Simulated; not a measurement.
**AlH$_{2}$Cl$_{2}$F: geometry relaxation**

System: AlH$_{2}$Cl$_{2}$F.
Method: RHF/def2-SVP.

The input holds or restrains some coordinates. It belongs to a series of runs on one base structure; here: pulled along the bonds that form and break, towards end B. Figures and captions count atoms from 1; the log counts them from 0 in places.

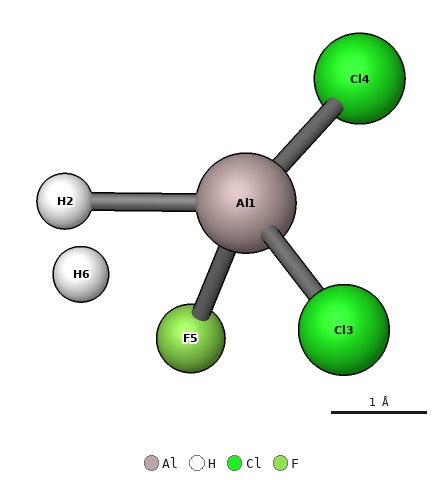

*The starting structure (ball-and-stick view, seen at a tilt; atoms are numbered from 1 in the order of the input). Sticks mark near contacts.*

Bond lengths as drawn: Al–Cl 2.23 Å, Al–F 1.99 Å and Al–H 1.91 Å.

Input:
```yaml
crystal:
  periodic: [false, false, false]
  atoms:
    - { symbol: Al, position_ang: [0.0, 0.0, 0.0] }
    - { symbol: H, position_ang: [0.0, 0.0, 1.91] }
    - { symbol: Cl, position_ang: [1.9312, 0.0, -1.115] }
    - { symbol: Cl, position_ang: [-1.9312, 0.0, -1.115] }
    - { symbol: F, position_ang: [0.0832, -1.8866, 0.6275] }
    - { symbol: H, position_ang: [0.0446, -1.0119, 1.7645] }
basis:
  gaussian: { orbitals: def2-SVP }
hamiltonian:
  xc: hf
relax:
  f_tol: 0.15
  max_steps: 25
  restrain:
    - { distance: [0, 4], at: 1.69, k: 30.0 }
    - { distance: [5, 1], at: 0.66, k: 30.0 }
    - { distance: [0, 1], at: 2.76, k: 30.0 }
    - { distance: [5, 4], at: 2.12, k: 30.0 }
output:
  orbitals: {}
```

Launched with:
```bash
dft run input.yaml --threads 1 --pin off --max-ram 2048MiB --backend cpu --events-out ev --progress --plain --runs-dir out
```

What the program printed:
```
The last accepted step is kept in [file] (removed where the run ends without a failure and the disk answers)
Engine: dft, x86_64-unknown-linux-gnu
Functional definition: HF
  exchange = exact_x
  correlation = 0
769 factors; integrals over basis functions are off by at most 4.4e-4 eV
mean field evaluation 1: about -34315.0554 eV, gradient 3.3e1 eV
mean field evaluation 2: about -34315.0858 eV, gradient 3.3e1 eV
mean field evaluation 4: about -34317.8358 eV, gradient 2.3e0 eV
mean field evaluation 8: about -34317.8634 eV, gradient 2.4e-4 eV
mean field -34317.86341839 eV, -1261.1582191426 hartree, gradient 3.6e-5 eV, S^2 0.000000; 0 other end points of the search recorded, 0 dependent functions left out
the calculation of the forces begins
reference -34317.86341839 eV, -1261.1582191426 hartree; 29, 29 occupied and 49, 49 virtual orbitals, 769 factors
relax step   1: F+E_penalty+E_count = -34317.86341839 eV  Δ(F+E_penalty+E_count) = +0.000e0 eV  max|allowed force component| = 4.551e0 eV/Å  E_restraint = 21.20412939 eV  max|allowed force component, restraints' pulls added| = 2.490e1 eV/Å  Δτ_max = 0.0000 Å  (34 SCF iters, accepted)
  distance Al 0 - F 4 = 1.9900 Å
  distance H 5 - H 1 = 1.0233 Å
  distance Al 0 - H 1 = 1.9100 Å
  distance H 5 - F 4 = 1.4350 Å
these checks for a lower state are left out or cut short: starts, cluster_reference, orbital_swaps, neighbouring_geometries, increment
769 factors; integrals over basis functions are off by at most 3.4e-4 eV
mean field evaluation 16: about -34318.9856 eV, gradient 4.3e-4 eV
mean field -34318.98563145 eV, -1261.1994597117 hartree, gradient 8.0e-5 eV, S^2 0.000000; 0 other end points of the search recorded, 0 dependent functions left out
the calculation of the forces begins
reference -34318.98563145 eV, -1261.1994597117 hartree; 29, 29 occupied and 49, 49 virtual orbitals, 769 factors
relax step   2: F+E_penalty+E_count = -34318.98563145 eV  Δ(F+E_penalty+E_count) = -1.122e0 eV  max|allowed force component| = 5.299e0 eV/Å  E_restraint = 7.81074552 eV  max|allowed force component, restraints' pulls added| = 1.465e1 eV/Å  Δτ_max = 0.1950 Å  (39 SCF iters, accepted)
  distance Al 0 - F 4 = 1.8943 Å
  distance H 5 - H 1 = 0.8304 Å
  distance Al 0 - H 1 = 2.2493 Å
  distance H 5 - F 4 = 1.6851 Å
these checks for a lower state are left out or cut short: starts, cluster_reference, orbital_swaps, neighbouring_geometries, increment
769 factors; integrals over basis functions are off by at most 2.8e-4 eV
mean field -34319.93100547 eV, -1261.2342015663 hartree, gradient 4.8e-5 eV, S^2 0.000000; 0 other end points of the search recorded, 0 dependent functions left out
the calculation of the forces begins
reference -34319.93100547 eV, -1261.2342015663 hartree; 29, 29 occupied and 49, 49 virtual orbitals, 769 factors
relax step   3: F+E_penalty+E_count = -34319.93100547 eV  Δ(F+E_penalty+E_count) = -9.454e-1 eV  max|allowed force component| = 4.022e0 eV/Å  E_restraint = 1.25436488 eV  max|allowed force component, restraints' pulls added| = 7.507e0 eV/Å  Δτ_max = 0.1949 Å  (32 SCF iters, accepted)
  distance Al 0 - F 4 = 1.7557 Å
  distance H 5 - H 1 = 0.7009 Å
  distance Al 0 - H 1 = 2.5209 Å
  distance H 5 - F 4 = 1.9769 Å
these checks for a lower state are left out or cut short: starts, cluster_reference, orbital_swaps, neighbouring_geometries, increment
769 factors; integrals over basis functions are off by at most 2.6e-4 eV
mean field evaluation 32: about -34320.4725 eV, gradient 1.8e-5 eV
mean field -34320.47249410 eV, -1261.2541009064 hartree, gradient 5.0e-5 eV, S^2 0.000000; 0 other end points of the search recorded, 0 dependent functions left out
the calculation of the forces begins
reference -34320.47249410 eV, -1261.2541009064 hartree; 29, 29 occupied and 49, 49 virtual orbitals, 769 factors
relax step   4: F+E_penalty+E_count = -34320.47249410 eV  Δ(F+E_penalty+E_count) = -5.415e-1 eV  max|allowed force component| = 2.188e0 eV/Å  E_restraint = 0.05205410 eV  max|allowed force component, restraints' pulls added| = 1.531e0 eV/Å  Δτ_max = 0.1944 Å  (31 SCF iters, accepted)
  distance Al 0 - F 4 = 1.6574 Å
  distance H 5 - H 1 = 0.6998 Å
  distance Al 0 - H 1 = 2.7350 Å
  distance H 5 - F 4 = 2.1059 Å
these checks for a lower state are left out or cut short: starts, cluster_reference, orbital_swaps, neighbouring_geometries, increment
769 factors; integrals over basis functions are off by at most 2.9e-4 eV
mean field -34320.70468171 eV, -1261.2626336436 hartree, gradient 6.0e-5 eV, S^2 0.000000; 0 other end points of the search recorded, 0 dependent functions left out
the calculation of the forces begins
reference -34320.70468171 eV, -1261.2626336436 hartree; 29, 29 occupied and 49, 49 virtual orbitals, 769 factors
relax step   5: F+E_penalty+E_count = -34320.70468171 eV  Δ(F+E_penalty+E_count) = -2.322e-1 eV  max|allowed force component| = 1.548e0 eV/Å  E_restraint = 0.05074794 eV  max|allowed force component, restraints' pulls added| = 1.279e0 eV/Å  Δτ_max = 0.1968 Å  (31 SCF iters, accepted)
  distance Al 0 - F 4 = 1.6875 Å
  distance H 5 - H 1 = 0.7131 Å
  distance Al 0 - H 1 = 2.7812 Å
  distance H 5 - F 4 = 2.1304 Å
these checks for a lower state are left out or cut short: starts, cluster_reference, orbital_swaps, neighbouring_geometries, increment
769 factors; integrals over basis functions are off by at most 2.5e-4 eV
mean field -34320.65020821 eV, -1261.2606317793 hartree, gradient 5.1e-5 eV, S^2 0.000000; 0 other end points of the search recorded, 0 dependent functions left out
the calculation of the forces begins
reference -34320.65020821 eV, -1261.2606317793 hartree; 29, 29 occupied and 49, 49 virtual orbitals, 769 factors
relax step   6: F+E_penalty+E_count = -34320.65020821 eV  Δ(F+E_penalty+E_count) = +5.447e-2 eV  max|allowed force component| = 2.031e0 eV/Å  E_restraint = 0.14292616 eV  max|allowed force component, restraints' pulls added| = 2.477e0 eV/Å  Δτ_max = 0.1951 Å  (31 SCF iters, rejected (line search))
  distance Al 0 - F 4 = 1.6739 Å
  distance H 5 - H 1 = 0.7490 Å
  distance Al 0 - H 1 = 2.7789 Å
  distance H 5 - F 4 = 2.1515 Å
these checks for a lower state are left out or cut short: starts, cluster_reference, orbital_swaps, neighbouring_geometries, increment
769 factors; integrals over basis functions are off by at most 2.8e-4 eV
mean field -34320.74476763 eV, -1261.2641067739 hartree, gradient 5.5e-5 eV, S^2 0.000000; 0 other end points of the search recorded, 0 dependent functions left out
the calculation of the forces begins
reference -34320.74476763 eV, -1261.2641067739 hartree; 29, 29 occupied and 49, 49 virtual orbitals, 769 factors
relax step   7: F+E_penalty+E_count = -34320.74476763 eV  Δ(F+E_penalty+E_count) = -4.009e-2 eV  max|allowed force component| = 1.509e0 eV/Å  E_restraint = 0.05472605 eV  max|allowed force component, restraints' pulls added| = 2.051e-1 eV/Å  Δτ_max = 0.0674 Å  (32 SCF iters, accepted)
  distance Al 0 - F 4 = 1.6627 Å
  distance H 5 - H 1 = 0.7130 Å
  distance Al 0 - H 1 = 2.7589 Å
  distance H 5 - F 4 = 2.1297 Å
these checks for a lower state are left out or cut short: starts, cluster_reference, orbital_swaps, neighbouring_geometries, increment
769 factors; integrals over basis functions are off by at most 2.8e-4 eV
mean field -34320.74601959 eV, -1261.2641527827 hartree, gradient 5.5e-5 eV, S^2 0.000000; 0 other end points of the search recorded, 0 dependent functions left out
the calculation of the forces begins
reference -34320.74601959 eV, -1261.2641527827 hartree; 29, 29 occupied and 49, 49 virtual orbitals, 769 factors
relax step   8: F+E_penalty+E_count = -34320.74601959 eV  Δ(F+E_penalty+E_count) = -1.252e-3 eV  max|allowed force component| = 1.517e0 eV/Å  E_restraint = 0.05286481 eV  max|allowed force component, restraints' pulls added| = 1.131e-2 eV/Å  Δτ_max = 0.0259 Å  (32 SCF iters, accepted)
  distance Al 0 - F 4 = 1.6655 Å
  distance H 5 - H 1 = 0.7128 Å
  distance Al 0 - H 1 = 2.7583 Å
  distance H 5 - F 4 = 2.1315 Å
769 factors; integrals over basis functions are off by at most 2.8e-4 eV
mean field evaluation 64: about -34318.6808 eV, gradient 3.0e1 eV
```

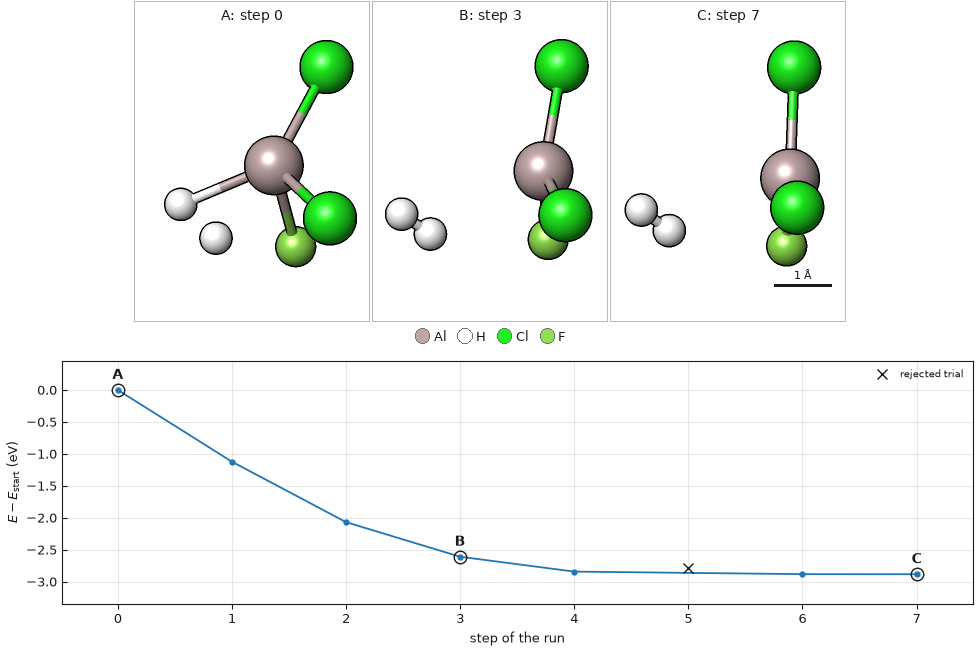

*Frames of the restrained relaxation (ball-and-stick view, seen at a tilt) above the curves, on which the letters mark them (the first geometry is step 0 here and step 1 in the log).*

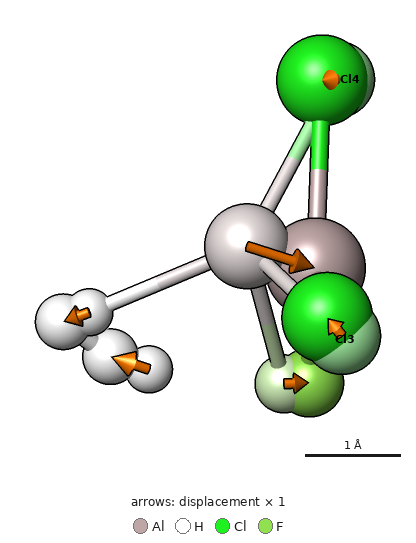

*Start (faint) and end (solid) with the displacements as orange arrows, at true length (ball-and-stick view, seen at a tilt). The two geometries are laid on each other by the best rigid fit.*

Over 7 geometry steps the energy falls by 2.883 eV. Largest force component: 4.6 eV/Å at the start, 1.5 eV/Å at the end. The line search rejected the trial step at point 5 (counted from 0) and went back. The atom that moves furthest after the best rigid fit is Al1 (0.78 Å). By element the largest moves are Al 0.78 Å, H 0.44 Å, F 0.27 Å, Cl 0.25 Å. Among the contacts that change: Al1–H2 1.910 → 2.758 Å, Al1–F5 1.990 → 1.666 Å, H2–H6 1.023 → 0.713 Å, Al1–Cl3 2.230 → 2.074 Å. New bonds form: H2–H6 (1.02 → 0.71 Å). Among the angles that change: Cl3–Al1–F5 97.0° → 118.9°, Cl4–Al1–F5 101.2° → 118.9°, Cl3–Al1–Cl4 120.0° → 122.0°. (Atoms are counted from 1 in the order of the input.)

```
mean field -34320.74601959 eV, -1261.2641527827 hartree, gradient 5.5e-5 eV, S^2 0.000000; 1 other end points of the search recorded, 0 dependent functions left out
the calculation of the forces begins
reference -34320.74601959 eV, -1261.2641527827 hartree; 29, 29 occupied and 49, 49 virtual orbitals, 769 factors
Total energy: -34320.74601959 eV, -1261.2641527827 hartree
Atom 0 at     0.022643    -0.613178    -0.471814 Å, force     0.008233    -0.620169     0.428793 eV/Å
Atom 1 at     0.015062     0.006727     2.215938 Å, force    -0.023454     1.517110     0.367415 eV/Å
Atom 2 at     1.824041     0.235469    -1.051146 Å, force    -0.001442    -0.005123     0.008967 eV/Å
Atom 3 at    -1.803393     0.193692    -1.033379 Å, force     0.001461    -0.005279     0.007477 eV/Å
Atom 4 at     0.043448    -2.040794     0.385797 Å, force    -0.006527     0.420642    -0.648620 eV/Å
Atom 5 at     0.025999    -0.680416     2.026605 Å, force     0.021730    -1.307180    -0.164032 eV/Å
Dipole moment:    -0.001202     0.107308     0.024540 e Å
```

Trajectory as extended XYZ (Å, eV, eV/Å), 8 frames, from step=1 to step=8:
```
6
Properties=species:S:1:pos:R:3:forces:R:3 step=1 energy=-34317.86342
Al    0.0000    0.0000    0.0000    0.2089  -4.5509  -1.1585
H     0.0000    0.0000    1.9100    0.0615  -1.3245  -0.5432
Cl    1.9312    0.0000   -1.1150   -1.7415   0.7528   1.2255
Cl   -1.9312    0.0000   -1.1150    1.7713   0.6490   1.3046
F     0.0832   -1.8866    0.6275   -0.2371   2.8791   0.3554
H     0.0446   -1.0119    1.7645   -0.0632   1.5945  -1.1837
6
Properties=species:S:1:pos:R:3:forces:R:3 step=2 energy=-34318.98563
Al    0.0040   -0.1077   -0.1625    0.1902  -5.2993  -0.1882
H     0.0029   -0.0659    2.0865    0.0486  -1.0636  -0.4745
Cl    1.9242    0.0081   -1.1109   -1.0016   0.8207   0.6579
Cl   -1.9227    0.0067   -1.1094    1.1054   0.6916   0.7835
F     0.0813   -1.8764    0.5113   -0.2626   2.9568  -1.2409
H     0.0381   -0.8632    1.8570   -0.0800   1.8938   0.4622
6
Properties=species:S:1:pos:R:3:forces:R:3 step=3 energy=-34319.93100
Al    0.0083   -0.2437   -0.3020    0.0737  -4.0225   0.0377
H     0.0039   -0.0846    2.2139   -0.1034   2.3590   0.7222
Cl    1.9163    0.0255   -1.1061   -0.2378   0.8303   0.1678
Cl   -1.9118    0.0211   -1.1015    0.4234   0.6708   0.3243
F     0.0775   -1.8653    0.3675   -0.2430   2.0841  -0.7365
H     0.0335   -0.7515    2.0002    0.0871  -1.9217  -0.5155
6
Properties=species:S:1:pos:R:3:forces:R:3 step=4 energy=-34320.47249
Al    0.0121   -0.3973   -0.4211    0.0916  -1.3969  -0.3476
H     0.0031   -0.0548    2.2924   -0.0950   2.1884   0.6872
Cl    1.9201    0.0849   -1.1086   -0.2862   0.5322   0.0707
Cl   -1.9055    0.0679   -1.0944    0.3144   0.4436   0.1322
F     0.0649   -1.8778    0.3220   -0.1119   0.1570  -0.0583
H     0.0331   -0.7214    2.0817    0.0871  -1.9243  -0.4842
6
Properties=species:S:1:pos:R:3:forces:R:3 step=5 energy=-34320.70468
Al    0.0218   -0.5763   -0.5022    0.0815  -1.0752   0.6970
H     0.0028   -0.0083    2.2202   -0.0586   1.5477   0.3342
Cl    1.8662    0.2175   -1.0812   -0.3579  -0.0563   0.0636
Cl   -1.8421    0.1805   -1.0537    0.3006  -0.0304   0.0426
F     0.0465   -2.0031    0.3984   -0.0202   0.9054  -1.0100
H     0.0326   -0.7088    2.0905    0.0546  -1.2912  -0.1274
6
Properties=species:S:1:pos:R:3:forces:R:3 step=6 energy=-34320.65021 accepted=F
Al    0.0269   -0.6013   -0.4456   -0.1618  -2.0310   1.0795
H     0.0174    0.0351    2.2594   -0.0031   0.0200  -0.2100
Cl    1.7718    0.2095   -1.0041    1.4520   0.6935  -0.4192
Cl   -1.7524    0.1723   -0.9804   -1.2748   0.5683  -0.3407
F     0.0495   -2.0849    0.3294   -0.0162   0.6734  -0.5482
H     0.0146   -0.6292    1.9133    0.0039   0.0758   0.4387
6
Properties=species:S:1:pos:R:3:forces:R:3 step=7 energy=-34320.74477
Al    0.0230   -0.6230   -0.4631    0.0065  -0.4880   0.3246
H     0.0155    0.0031    2.2238   -0.0195   1.5089   0.3657
Cl    1.8069    0.2462   -1.0673    0.0381  -0.0448   0.0437
Cl   -1.7865    0.2055   -1.0482   -0.0351  -0.0479   0.0435
F     0.0447   -2.0468    0.3954   -0.0078   0.3698  -0.6152
H     0.0242   -0.6834    2.0314    0.0178  -1.2981  -0.1623
6
Properties=species:S:1:pos:R:3:forces:R:3 step=8 energy=-34320.74602
Al    0.0226   -0.6132   -0.4718    0.0082  -0.6202   0.4288
H     0.0151    0.0067    2.2159   -0.0235   1.5171   0.3674
Cl    1.8240    0.2355   -1.0511   -0.0014  -0.0051   0.0090
Cl   -1.8034    0.1937   -1.0334    0.0015  -0.0053   0.0075
F     0.0434   -2.0408    0.3858   -0.0065   0.4206  -0.6486
H     0.0260   -0.6804    2.0266    0.0217  -1.3072  -0.1640
```

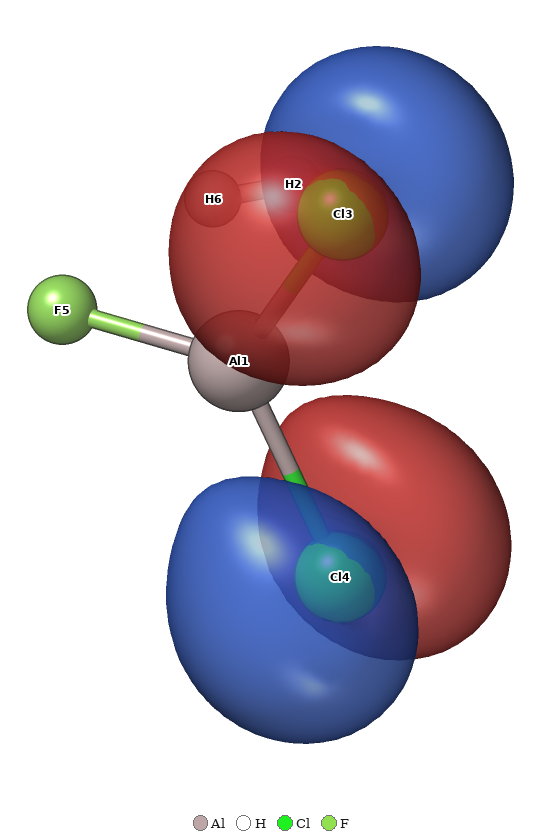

*The HOMO−1 at ±0.1 Å⁻³ᐟ² (blue and red are the two phases), seen at an oblique angle.*

Its energy is −13.12 eV.

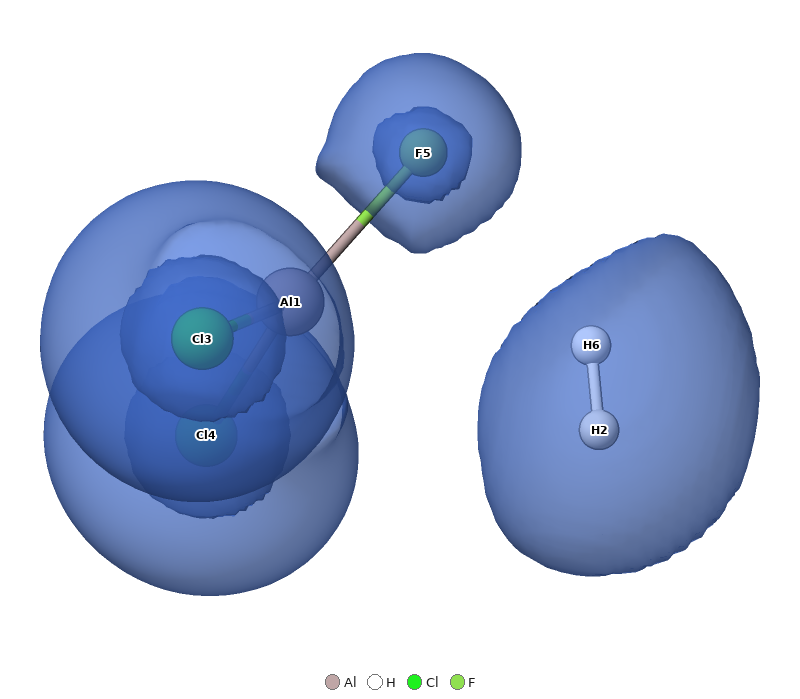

*Isosurface of the ELF at 0.75 (blue), seen from the side. Core shells and regions of very low density are left out.*

Values along some short contacts: Al1···H6 (2.50 Å): the ELF is only about 0.05 between them; a non-bonded, intermolecular contact. Al–F (1.67 Å): the ELF peaks at about 0.85 in the valence shell of F, 0.6 Å from its nucleus, and is about 0.30 at the midpoint.

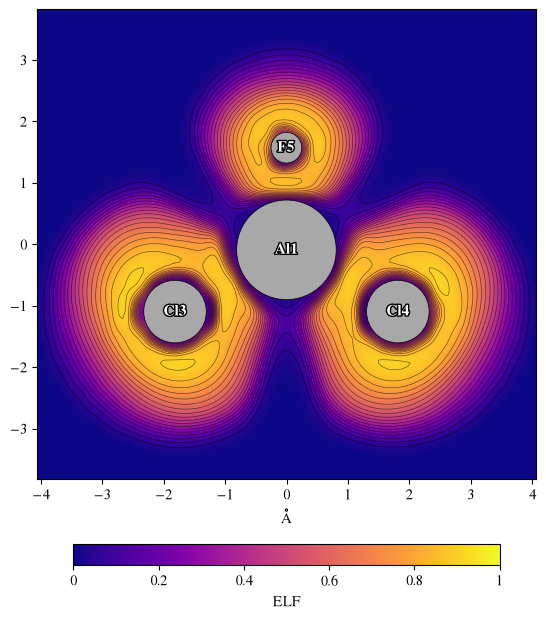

*ELF on the plane of atoms Cl3, Al1 and Cl4. Grey discs, where drawn, cover atomic cores.*

The section cuts through Al, Cl and F sites. Al–F (1.67 Å): the ELF peaks at about 0.85 in the valence shell of F, 0.6 Å from its nucleus, and is about 0.30 at the midpoint. Al–Cl (2.07 Å): the ELF peaks at about 0.90 in the valence shell of Cl, 0.9 Å from its nucleus, and is about 0.85 at the midpoint.

Key numbers:

| quantity | value |
| --- | --- |
| outcome | converged under the restraints of the input |
| total energy | −34320.7460 eV |
| mean-field energy | −34320.7460 eV |
| largest force (length of the vector) at the end, held atoms and coordinates included | 1.561 eV/Å |
| hardware | 1 thread of AMD EPYC (Zen 5), 64 GiB of memory available, shared host |
| wall time | 4.5 s |
| peak memory | 0.16 GiB |
